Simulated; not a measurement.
C2H8FNOSi

```yaml
atoms:
  - { symbol: C, position_ang: [-0.4509, -1.5800, 0.6183] }
  - { symbol: Si, position_ang: [0.3350, -0.0031, 0.0063] }
  - { symbol: N, position_ang: [1.0732, -0.3134, -1.5145] }
  - { symbol: O, position_ang: [1.4138, 0.6256, 1.1187] }
  - { symbol: C, position_ang: [-0.9475, 1.3870, -0.1719] }
  - { symbol: F, position_ang: [-1.1607, 1.9247, 1.1000] }
  - { symbol: H, position_ang: [0.3127, -2.3317, 0.8728] }
  - { symbol: H, position_ang: [-1.1303, -2.0140, -0.1318] }
  - { symbol: H, position_ang: [-1.0346, -1.3791, 1.5302] }
  - { symbol: H, position_ang: [1.3820, -1.2524, -1.7374] }
  - { symbol: H, position_ang: [1.6898, 0.3743, -1.9329] }
  - { symbol: H, position_ang: [1.0036, 1.2920, 1.6822] }
  - { symbol: H, position_ang: [-0.5834, 2.1947, -0.8327] }
  - { symbol: H, position_ang: [-1.9154, 1.0464, -0.5785] }
```

Computed with an electronic-structure code, RKS PBE0-D4/def2-SVP.

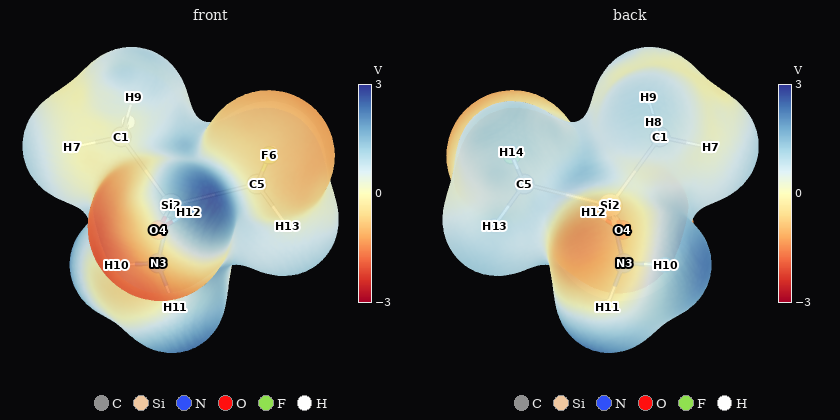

Figure 1. The molecular electrostatic potential painted on the density surface at 0.004 e/bohr³, seen from the front and from behind; the colour scale runs from red (negative) to blue (positive).

Question: Where is the surface potential most negative and most positive?

Answer: The most negative region (about −1.9 V, or −44 kcal/mol for a unit charge) lies over O4, the most positive (about +2.5 V, or +58 kcal/mol for a unit charge) over H12. O4 is a likely acceptor of a hydrogen bond.

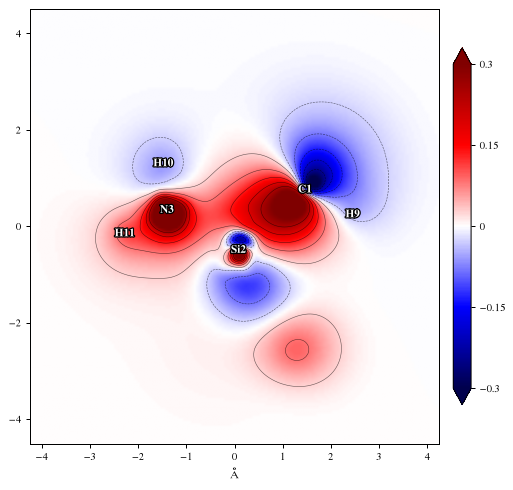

Figure 2. The HOMO−1 on the plane of atoms Si2, C1 and H9 (values in Å⁻³ᐟ²; the overall sign is arbitrary).

Question: Describe this orbital and give its energy.

Answer: Its weight (Hirshfeld) is mainly on N3 (about 25 %), Si2 (about 15 %), O4 (about 15 %), C5 (about 15 %), C1 (about 10 %) and F6 (about 10 %). Its energy is −8.15 eV.

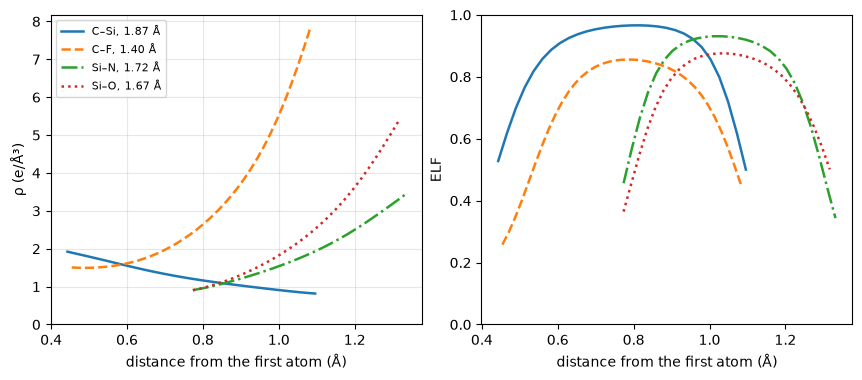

Figure 3. Total electron density and ELF along straight lines between neighbouring atoms. The curves leave out the atomic cores.

Question: Compare the contacts.

Answer: C–Si (1.87 Å): the density is about 0.99 e/Å³ at the midpoint; the ELF peaks at about 0.95 between the atoms: a shared electron pair.
C–F (1.40 Å): ρ is about 2 e/Å³ halfway, with its minimum of 1.5 e/Å³ about 0.5 Å from C; the ELF peaks at about 0.85 between the atoms (a shared but strongly polarised pair).
Si–N (1.72 Å): ρ is about 1.1 e/Å³ halfway; the ELF peaks at about 0.95 between the atoms, as expected for a polar covalent bond.
Si–O (1.67 Å): ρ is about 1.1 e/Å³ halfway; the ELF peaks at about 0.90 between the atoms; a polar covalent bond.

The PBE0-D4/def2-SVP relaxation behind this (14 atoms in its input) needed 31 s of wall time on 2 threads of Intel Xeon 6975P-C (Granite Rapids), with a peak memory of 0.34 GiB. Command: `dft run input.yaml --threads 2 --pin off --max-ram 3072MiB --backend cpu --events-out ev --progress --plain --runs-dir out`. The host was shared with other jobs. The program was a development build.
